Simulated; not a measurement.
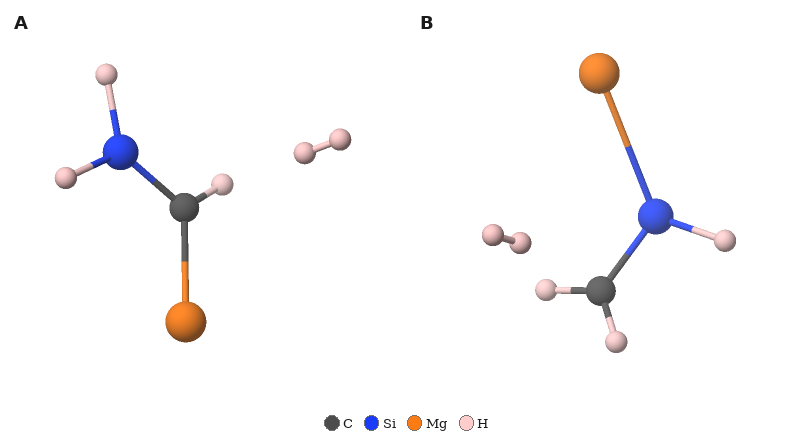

2 stationary structures of one formula. The species has charge −1 and is a spin singlet. Geometries: PBE0-D4/def2-TZVPD. Electronic energies: RHF-CCSD(T) (frozen core)/def2-TZVPPD, without zero-point energy. No frequency run is at hand to confirm each as a minimum. Each is one conformer, not always the lowest.

### Which structure is the most stable?

B is lowest (C1); A lies 59.1 kJ/mol above it (C1).

Give E(B) − E(A) in kJ/mol at these levels too: PBE-D4/def2-TZVPPD; PBE0-D4/def2-TZVPPD; B3LYP-D4/def2-TZVPPD; PBE0-D4/def2-TZVPD; r2SCAN-D4/def2-TZVPPD; RHF-CCSD(T) (frozen core)/def2-TZVPPD; ωB97M-V/def2-TZVPPD.

```csv
level,E(B) − E(A) (kJ/mol)
PBE-D4/def2-TZVPPD,−71.7
PBE0-D4/def2-TZVPPD,−71.5
B3LYP-D4/def2-TZVPPD,−67.3
PBE0-D4/def2-TZVPD,−71.2
r2SCAN-D4/def2-TZVPPD,−61.1
RHF-CCSD(T) (frozen core)/def2-TZVPPD,−59.1
ωB97M-V/def2-TZVPPD,−69.2
```

Cost: 14 timed runs behind this (inputs of 8 atoms) took 3.5 s to 1.9 min of wall time each (median 6.8 s), on 2 threads of Arm Neoverse V1. The hosts were shared, so the times are rough. The program was a development build.
